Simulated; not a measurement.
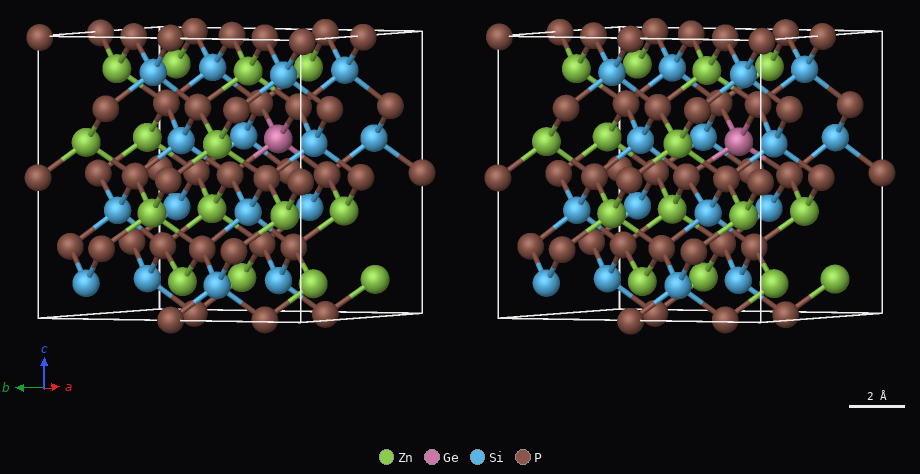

Two geometries of a defect cell of composition Zn15GeSi16P32 (cell charge +1), drawn at one scale. One is the start of a relaxation, the other its converged end. The picture is a ball-and-stick view of the cell of the calculation (origin shifted), seen from a free direction.

The calculation used DFT, PBEsol, PAW, plane waves. (plane-wave cutoff 420 eV; k-point mesh 1 × 1 × 1; mesh shifted by (0.25, 0.25, 0.25); collinear spin; atoms relaxed in a fixed cell; force threshold 0.03 eV/Å; at most 80 steps)

Which geometry has the lower energy?

Answer. The right one is the relaxed one. Over 4 geometry steps the energy falls by 0.625 eV per cell of the calculation. Largest force component: 1.1 eV/Å at the start, 0.013 eV/Å at the end. A P atom moves most: 0.16 Å along [−2 3 −2]. Largest moves by element: P 0.16 Å, Ge 0.13 Å, Si 0.07 Å, Zn 0.06 Å. The cell doesn't change. Near-neighbour distances that change, for instance: Ge–P 2.322 → 2.423 Å, P–Si 2.181 → 2.257 Å, P–Zn 2.270 → 2.339 Å, P–Zn 2.302 → 2.367 Å. Bond angles that change, for instance: Ge–P–Si 109.8° → 102.7°, Ge–P–Si 112.0° → 105.2°, P–Ge–P 114.4° → 108.5°.

Limits of the set-up: the cell is charged, on a uniform background, and energies carry no finite-size correction.

Cost: the PBEsol relaxation behind this (64 atoms in its input) took 9.7 s on one NVIDIA GB300 GPU, with 8 threads of Arm Neoverse V2. Command: `dft run in.yaml --threads 8 --pin off --max-ram 118750MiB --runs-dir r --events-out ev --progress --plain --backend cuda --devices 0,`. The host was shared, so the time is rough. The program was a development build.
